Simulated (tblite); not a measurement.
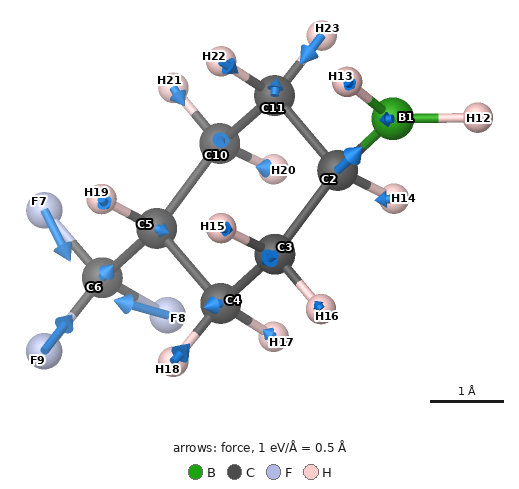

Starting geometry of C$_{7}$H$_{12}$BF$_{3}$ with the computed forces as blue arrows. Style: ball-and-stick. Shown from a free direction.

Level of theory: tblite 0.8.0, GFN2-xTB geometry optimisation, gas phase. 

Q: What follows when this structure is relaxed?

A: It isn't relaxed: the largest force vector, on F8, is 1.78 eV/Å. The final displacements follow the starting forces only in part (cosine between the two patterns 0.67). The energy falls by 0.308 eV in 33 geometry steps. H14 moves most after the best rigid fit: 0.085 Å. Largest moves by element: H 0.085 Å, F 0.065 Å, C 0.058 Å, B 0.025 Å. Near-neighbour distances that change, for instance: C11–H23 1.129 → 1.091 Å, C6–F7 1.382 → 1.344 Å, B1–C2 1.616 → 1.581 Å, C4–H18 1.120 → 1.092 Å. Bond angles that change, for instance: B1–C2–H14 107.2° → 112.5°, F8–C6–F9 109.7° → 106.2°, C5–C6–F7 109.5° → 112.4°. The run took 0.32 s on 1 thread of Arm Neoverse V1, with other jobs on the host.
